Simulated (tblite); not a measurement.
# Run report: C2H5OSi2, geometry relaxation (part 1 of 2)

C2H5OSi2, multiplicity 2, computed with GFN2-xTB, R-SCC (tblite 0.8.0).

The geometry: force field.

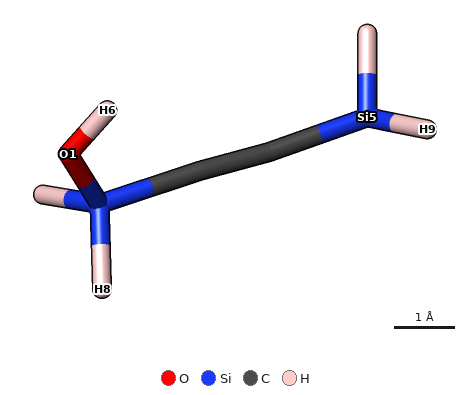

Fig. 1: The input geometry (stick view, seen at a tilt; atoms are numbered from 1 in the order of the input). Bond lengths as drawn: C–C 1.26 Å, C–Si 1.82 to 1.86 Å, H–O 1.04 Å, H–Si 1.45 to 1.54 Å and O–Si 1.60 Å.

### Input file (run.py)
```python
"""GFN2-xTB geometry optimisation with ASE"""
import json
import numpy as np
from ase.io import read
from tblite.ase import TBLite
from ase.units import Debye
from ase.optimize import BFGS

molecule = read("input.sdf")
start = molecule.get_positions()

molecule.calc = TBLite(method="GFN2-xTB", multiplicity=2, accuracy=0.1, verbosity=0)
opt = BFGS(molecule, trajectory="opt.traj", logfile="-")
done = opt.run(fmax=0.005, steps=500)
print("converged:", done, "after", opt.nsteps, "steps")
print(f"E: {molecule.get_potential_energy():.6f} eV")
print(f"Dipole: {np.linalg.norm(molecule.get_dipole_moment()) / Debye:.4f} D")
for a, q in zip(molecule, molecule.get_charges()):
    print(f"{a.symbol}{a.index + 1} {q:+.4f}")
print("Final positions (angstrom):")
for a in molecule:
    print(f"{a.symbol:<2} {a.x:12.6f} {a.y:12.6f} {a.z:12.6f}")
print(f"largest displacement {np.linalg.norm(molecule.positions - start, axis=1).max():.4f} angstrom")
json.dump(dict(energy=molecule.get_potential_energy(), forces=molecule.get_forces().tolist(), dipole=molecule.get_dipole_moment().tolist(), charges=molecule.get_charges().tolist(),
               symbols=molecule.get_chemical_symbols(), start=start.tolist(), final=molecule.positions.tolist(), success=bool(done)), open("results.json", "w"))
```

### File input.sdf
```

     RDKit          3D

 10  9  0  0  0  0  0  0  0  0999 V2000
   -2.1929   -1.6866   -0.0318 O   0  0  0  0  0  0  0  0  0  0  0  0
   -0.6072   -1.8799    0.0925 Si  0  0  0  0  0  4  0  0  0  0  0  0
    0.2792   -0.2436    0.0239 C   0  0  0  0  0  2  0  0  0  0  0  0
    0.9571    0.8227   -0.0035 C   0  0  0  0  0  2  0  0  0  0  0  0
    1.7731    2.4478   -0.0760 Si  0  0  0  0  0  3  0  0  0  0  0  0
   -2.5088   -0.6981   -0.1340 H   0  0  0  0  0  0  0  0  0  0  0  0
   -0.1362   -2.7507   -1.0128 H   0  0  0  0  0  0  0  0  0  0  0  0
   -0.2986   -2.5566    1.3663 H   0  0  0  0  0  0  0  0  0  0  0  0
    1.3223    3.3446    1.0970 H   0  0  0  0  0  0  0  0  0  0  0  0
    1.4952    3.1493   -1.3186 H   0  0  0  0  0  0  0  0  0  0  0  0
  2  1  1  0
  3  2  1  0
  4  3  1  0
  5  4  1  0
  6  1  1  0
  7  2  1  0
  8  2  1  0
  9  5  1  0
 10  5  1  0
M  RAD  3   3   3   4   3   5   2
M  END
$$$$
```

Run on 1 thread of Arm Neoverse V1, 24 GiB of memory available, shared host.

Run as:
```bash
python run.py
```

### The program's output
```
Step     Time          Energy          fmax
BFGS:    0 18:18:36     -388.036758        3.738832
BFGS:    1 18:18:36     -388.113045        7.459336
BFGS:    2 18:18:36     -388.321631        1.792006
BFGS:    3 18:18:36     -388.360446        0.845687
BFGS:    4 18:18:36     -388.385299        0.511316
BFGS:    5 18:18:36     -388.406159        0.518930
BFGS:    6 18:18:36     -388.421626        0.411273
BFGS:    7 18:18:36     -388.434313        0.342247
BFGS:    8 18:18:36     -388.441725        0.280929
BFGS:    9 18:18:36     -388.451815        0.304824
BFGS:   10 18:18:36     -388.458785        0.280888
BFGS:   11 18:18:36     -388.462554        0.143906
BFGS:   12 18:18:36     -388.464359        0.119147
BFGS:   13 18:18:36     -388.465816        0.119193
BFGS:   14 18:18:36     -388.467358        0.107019
BFGS:   15 18:18:36     -388.468709        0.098101
BFGS:   16 18:18:36     -388.469779        0.089932
BFGS:   17 18:18:36     -388.470665        0.091050
BFGS:   18 18:18:36     -388.471475        0.087536
BFGS:   19 18:18:36     -388.472338        0.100071
BFGS:   20 18:18:36     -388.473389        0.104617
BFGS:   21 18:18:36     -388.474599        0.101796
BFGS:   22 18:18:36     -388.475741        0.094277
BFGS:   23 18:18:36     -388.476498        0.053005
BFGS:   24 18:18:36     -388.476823        0.040224
BFGS:   25 18:18:36     -388.476993        0.042913
BFGS:   26 18:18:36     -388.477205        0.044158
BFGS:   27 18:18:36     -388.477538        0.059001
BFGS:   28 18:18:36     -388.478105        0.095362
BFGS:   29 18:18:36     -388.478936        0.111546
BFGS:   30 18:18:36     -388.479786        0.085240
BFGS:   31 18:18:36     -388.480360        0.059326
BFGS:   32 18:18:36     -388.480727        0.053564
BFGS:   33 18:18:36     -388.481055        0.069684
BFGS:   34 18:18:36     -388.481618        0.076321
BFGS:   35 18:18:36     -388.482776        0.116800
BFGS:   36 18:18:36     -388.484336        0.133755
BFGS:   37 18:18:36     -388.485560        0.107160
BFGS:   38 18:18:36     -388.486229        0.047655
BFGS:   39 18:18:36     -388.486441        0.029879
BFGS:   40 18:18:36     -388.486553        0.028992
BFGS:   41 18:18:36     -388.486714        0.031015
BFGS:   42 18:18:36     -388.486923        0.034532
BFGS:   43 18:18:36     -388.487137        0.029812
BFGS:   44 18:18:36     -388.487286        0.026536
BFGS:   45 18:18:36     -388.487337        0.016304
BFGS:   46 18:18:36     -388.487354        0.013763
BFGS:   47 18:18:36     -388.487387        0.015312
BFGS:   48 18:18:36     -388.487432        0.022560
BFGS:   49 18:18:36     -388.487473        0.019439
BFGS:   50 18:18:36     -388.487490        0.008691
BFGS:   51 18:18:36     -388.487495        0.005726
BFGS:   52 18:18:36     -388.487497        0.005204
BFGS:   53 18:18:36     -388.487501        0.006366
BFGS:   54 18:18:36     -388.487505        0.006637
BFGS:   55 18:18:36     -388.487507        0.003599
converged: True after 55 steps
E: -388.487507 eV
Dipole: 2.7493 D
O1 -0.4919
Si2 +0.5041
C3 -0.1435
C4 -0.1232
Si5 +0.3245
H6 +0.2934
H7 -0.0996
H8 -0.0998
H9 -0.0820
H10 -0.0820
Final positions (angstrom):
O     -2.192925    -1.803056    -0.033608
Si    -0.564462    -1.864401     0.093229
C      0.175299    -0.175862     0.026932
C      0.707632     0.925172    -0.014349
Si     1.563066     2.506460    -0.069630
H     -2.661667    -0.979375    -0.119415
H     -0.089573    -2.649000    -1.046936
H     -0.268189    -2.474370     1.390008
H      1.625209     3.319776     1.128382
H      1.788811     3.143557    -1.351614
largest displacement 0.3205 angstrom
```

### Trajectory as extended XYZ (Å, eV, eV/Å), 21 of the 56 frames kept, from step=0 to step=55
```
10
Properties=species:S:1:pos:R:3:forces:R:3 step=0 energy=-388.03676
O    -2.1929   -1.6866   -0.0318   -1.6581   3.1424  -0.3702
Si   -0.6072   -1.8799    0.0925    1.4898  -0.4523   0.0369
C     0.2792   -0.2436    0.0239    1.9990   2.9448  -0.0599
C     0.9571    0.8227   -0.0035   -2.1356  -3.0685   0.0518
Si    1.7731    2.4478   -0.0760   -0.8138   0.5720   0.9275
H    -2.5088   -0.6981   -0.1340    0.6814  -2.8456   0.2792
H    -0.1362   -2.7507   -1.0128   -0.1589   0.2682   0.1263
H    -0.2986   -2.5566    1.3663   -0.1147   0.1762  -0.0744
H     1.3223    3.3446    1.0970    0.5150  -0.7123  -0.7365
H     1.4952    3.1493   -1.3186    0.1959  -0.0249  -0.1807
10
Properties=species:S:1:pos:R:3:forces:R:3 step=3 energy=-388.36045
O    -2.1999   -1.6486   -0.0354   -0.0152   0.8425  -0.0723
Si   -0.5847   -1.8805    0.0916    0.3275   0.0370   0.0032
C     0.2929   -0.2332    0.0244    0.4832   0.4755   0.0057
C     0.9402    0.8103   -0.0038   -0.5487  -0.4852   0.0167
Si    1.7438    2.4569   -0.0527   -0.6125   0.0469   0.1551
H    -2.5051   -0.7319   -0.1310    0.1006  -0.7758   0.0699
H    -0.1411   -2.7432   -1.0113   -0.0927   0.1428  -0.0252
H    -0.3025   -2.5512    1.3658   -0.0892   0.1263   0.0101
H     1.3374    3.3237    1.0772    0.2542  -0.2928  -0.1760
H     1.5021    3.1466   -1.3219    0.1929  -0.1173   0.0128
10
Properties=species:S:1:pos:R:3:forces:R:3 step=6 energy=-388.42163
O    -2.1715   -1.6268   -0.0356    0.1496  -0.2375   0.0268
Si   -0.5611   -1.8714    0.0916    0.0733  -0.0554   0.0341
C     0.3107   -0.2397    0.0267   -0.0706  -0.4043   0.0267
C     0.9149    0.8143   -0.0033   -0.0255   0.2847   0.0026
Si    1.6842    2.4544   -0.0469   -0.0981  -0.0588  -0.2894
H    -2.5148   -0.7499   -0.1302   -0.1572   0.2430  -0.0309
H    -0.1502   -2.7293   -1.0162   -0.0092   0.0381  -0.1140
H    -0.3118   -2.5382    1.3685   -0.0283   0.0629   0.0784
H     1.3605    3.3009    1.0701    0.0352   0.1534   0.3755
H     1.5223    3.1345   -1.3217    0.1307  -0.0261  -0.1097
10
Properties=species:S:1:pos:R:3:forces:R:3 step=8 energy=-388.44173
O    -2.1488   -1.6210   -0.0349   -0.1414  -0.0214  -0.0097
Si   -0.5427   -1.8718    0.0937   -0.1304  -0.2127   0.0076
C     0.3253   -0.2569    0.0295    0.1556   0.0412   0.0122
C     0.8895    0.8221   -0.0026   -0.1914  -0.1239  -0.0013
Si    1.6410    2.4531   -0.0583    0.0599   0.2263   0.0458
H    -2.5279   -0.7530   -0.1309    0.0284  -0.0161   0.0033
H    -0.1561   -2.7185   -1.0271    0.0429  -0.0312  -0.1273
H    -0.3191   -2.5265    1.3759    0.0237  -0.0158   0.1348
H     1.3783    3.2951    1.0880    0.0642   0.0673   0.1870
H     1.5436    3.1262   -1.3304    0.0883   0.0863  -0.2523
10
Properties=species:S:1:pos:R:3:forces:R:3 step=11 energy=-388.46255
O    -2.1439   -1.6206   -0.0352   -0.1354  -0.0483  -0.0066
Si   -0.5391   -1.8926    0.0961   -0.0660   0.0481  -0.0177
C     0.3514   -0.2810    0.0343    0.0758   0.0853   0.0072
C     0.8500    0.8323   -0.0027   -0.0534   0.0371  -0.0162
Si    1.6005    2.4748   -0.0650   -0.0725   0.0462   0.0664
H    -2.5360   -0.7574   -0.1311    0.1101  -0.0606   0.0129
H    -0.1572   -2.7118   -1.0525    0.0112  -0.0336   0.0083
H    -0.3238   -2.5173    1.3991    0.0103  -0.0442   0.0079
H     1.4045    3.2959    1.1246    0.0697  -0.0411  -0.1172
H     1.5767    3.1267   -1.3647    0.0501   0.0111   0.0549
10
Properties=species:S:1:pos:R:3:forces:R:3 step=14 energy=-388.46736
O    -2.1549   -1.6311   -0.0354    0.0432  -0.0905   0.0085
Si   -0.5447   -1.8916    0.0953    0.0243   0.0190   0.0131
C     0.3621   -0.2826    0.0365   -0.0736  -0.0472   0.0032
C     0.8354    0.8420   -0.0047   -0.0411   0.0013  -0.0073
Si    1.5829    2.4831   -0.0638   -0.0148  -0.0506  -0.0931
H    -2.5268   -0.7613   -0.1301    0.0130   0.0334  -0.0012
H    -0.1568   -2.7132   -1.0556   -0.0178   0.0197   0.0744
H    -0.3242   -2.5194    1.4029   -0.0122   0.0078  -0.0906
H     1.4190    3.2946    1.1234    0.0369   0.0816   0.0460
H     1.5910    3.1284   -1.3654    0.0421   0.0256   0.0471
10
Properties=species:S:1:pos:R:3:forces:R:3 step=16 energy=-388.46978
O    -2.1576   -1.6411   -0.0352    0.0434   0.0265  -0.0002
Si   -0.5448   -1.8894    0.0956   -0.0012  -0.0530   0.0054
C     0.3670   -0.2864    0.0384   -0.0892   0.0101  -0.0045
C     0.8181    0.8481   -0.0066   -0.0464  -0.0668  -0.0049
Si    1.5630    2.4857   -0.0682    0.0206  -0.0015   0.0250
H    -2.5196   -0.7654   -0.1292    0.0006  -0.0335   0.0034
H    -0.1586   -2.7115   -1.0533   -0.0002   0.0046   0.0433
H    -0.3262   -2.5192    1.3997    0.0019  -0.0081  -0.0428
H     1.4349    3.2973    1.1251    0.0348   0.0580   0.0125
H     1.6070    3.1308   -1.3633    0.0357   0.0637  -0.0373
10
Properties=species:S:1:pos:R:3:forces:R:3 step=19 energy=-388.47234
O    -2.1585   -1.6498   -0.0350   -0.0109   0.0254  -0.0031
Si   -0.5473   -1.8929    0.0962    0.0083  -0.0162  -0.0028
C     0.3553   -0.2869    0.0392   -0.0756   0.0202  -0.0076
C     0.8018    0.8489   -0.0094    0.0216   0.0824  -0.0046
Si    1.5534    2.4866   -0.0690   -0.0052   0.0038   0.0214
H    -2.5119   -0.7712   -0.1280   -0.0430  -0.0034  -0.0020
H    -0.1586   -2.7127   -1.0452    0.0343  -0.0584  -0.0624
H    -0.3262   -2.5236    1.3917    0.0216  -0.0554   0.0805
H     1.4517    3.3085    1.1244    0.0275  -0.0075  -0.0456
H     1.6235    3.1420   -1.3620    0.0214   0.0091   0.0261
10
Properties=species:S:1:pos:R:3:forces:R:3 step=22 energy=-388.47574
O    -2.1622   -1.6578   -0.0352    0.0088  -0.0430   0.0039
Si   -0.5506   -1.9024    0.0969    0.0435   0.0318   0.0100
C     0.3214   -0.2755    0.0375   -0.0071   0.0515  -0.0079
C     0.7862    0.8545   -0.0134   -0.0122   0.0292   0.0096
Si    1.5523    2.4875   -0.0669   -0.0120   0.0102  -0.0756
H    -2.5099   -0.7775   -0.1270   -0.0597   0.0261  -0.0057
H    -0.1513   -2.7261   -1.0416    0.0137  -0.0123  -0.0283
H    -0.3210   -2.5409    1.3915    0.0049  -0.0044   0.0206
H     1.4742    3.3263    1.1150    0.0116  -0.0288   0.0014
H     1.6442    3.1608   -1.3540    0.0085  -0.0603   0.0719
10
Properties=species:S:1:pos:R:3:forces:R:3 step=25 energy=-388.47699
O    -2.1589   -1.6613   -0.0350   -0.0062  -0.0021   0.0003
Si   -0.5457   -1.9036    0.0979   -0.0126   0.0031  -0.0040
C     0.3151   -0.2719    0.0374   -0.0111   0.0208  -0.0043
C     0.7707    0.8619   -0.0141   -0.0058  -0.0005   0.0063
Si    1.5361    2.4914   -0.0708    0.0169   0.0168   0.0175
H    -2.5150   -0.7827   -0.1268   -0.0132  -0.0408   0.0027
H    -0.1493   -2.7282   -1.0450    0.0090   0.0203   0.0220
H    -0.3206   -2.5438    1.3951    0.0098   0.0157  -0.0224
H     1.4905    3.3261    1.1145    0.0046  -0.0216   0.0131
H     1.6602    3.1609   -1.3502    0.0085  -0.0117  -0.0312
```

Time and hardware: the tblite run behind this (10 atoms in its input) took 1 s on one thread of Arm Neoverse V1. The machine was shared, so the time is rough.
